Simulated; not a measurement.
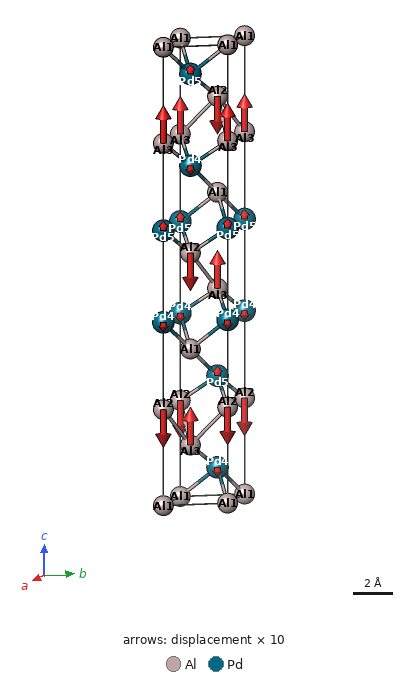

A relaxation of crystalline Al3Pd2 (built on the tetradymite_166 type) (coarse preliminary run). The starting structure is drawn; red arrows show the displacements (the part carried along by the change of the cell is left out), magnified 10 times.

A ball-and-stick model of the conventional cell (3 times the calculation's cell), seen slightly off an axis. Lengths and directions refer to the drawn axes.

Case: tetradymite type (R-3m, No. 166).

Computed with an electronic-structure code, DFT PBE, scalar-relativistic, plane waves, PAW.

The input:
```yaml
crystal:
  lattice:
    - [1.7087653572, 0.986556139, 7.9209942116]
    - [-1.7087653572, 0.986556139, 7.9209942116]
    - [0.0, -1.9731122779, 7.9209942116]
  atoms:
    - { symbol: Al, position: [0.0, 0.0, 0.0] }
    - { symbol: Al, position: [0.2095, 0.2095, 0.2095] }
    - { symbol: Al, position: [0.7905, 0.7905, 0.7905] }
    - { symbol: Pd, position: [0.4, 0.4, 0.4] }
    - { symbol: Pd, position: [0.6, 0.6, 0.6] }
basis:
  ecutwfc: 420
kpoints:
  mp_grid: { grid: [6, 6, 6] }
hamiltonian:
  xc: pbe
scf:
  occupations: { method: gaussian, width: 0.1 }
  lower_state_search: "off"
output:
  forces: true
  stress: true
  eigenvalues: true
relax:
  adjacent_minimum: "off"
  f_tol: 0.04
  max_steps: 70
  cell: { stress_tol: 0.4 }
```

Run as
```bash
dft run input.yaml --threads 1 --pin off --max-ram 2560MiB --backend cpu --events-out ev --progress --plain --runs-dir out
```

Question: Which element moves most?

Answer: Aluminium: up to 0.20 Å, against 0.05 Å for palladium.

Question: What happened in the run?

Answer: After 10 accepted moves (13 points after the start) the energy has fallen by 409 meV per atom. The largest force component goes from 1.2 to 0.022 eV/Å. The pressure goes from 13.10 to 0.01 GPa. The line search rejected the trial step at point 7 of the run. At 2 points the geometry stayed and the basis and grid were re-selected for the new cell (energy shift of 34.2 meV per atom at most each time). The largest moves relative to the cell, 0.20 Å, are those of Al2 and Al3. Al2 goes along −c. By element the largest moves are Al 0.20 Å, Pd 0.05 Å. Cell: a = b 3.418 → 2.917 Å (−14.6 %), c 23.763 → 31.195 Å (+31.3 %). Volume −4.4 %. Near-neighbour distances that change, for instance: Al1–Al1 3.418 → 2.917 Å, Pd4–Pd4 3.418 → 2.917 Å, Al2–Pd5 2.396 → 2.641 Å, Al1–Pd4 2.530 → 2.636 Å. Among the angles between lasting bonds that change: Pd4–Al3–Pd4 91.0° → 67.0°, Al3–Pd4–Al3 91.0° → 67.0°, Al1–Pd4–Al3 91.9° → 112.9°. The space group stays R-3m (No. 166). The run took 61 s on 1 thread of Intel(R) Xeon(R) Platinum 8259CL CPU @ 2.50GHz (Skylake/Cascade Lake), with other jobs on the host, peak memory 0.44 GiB.
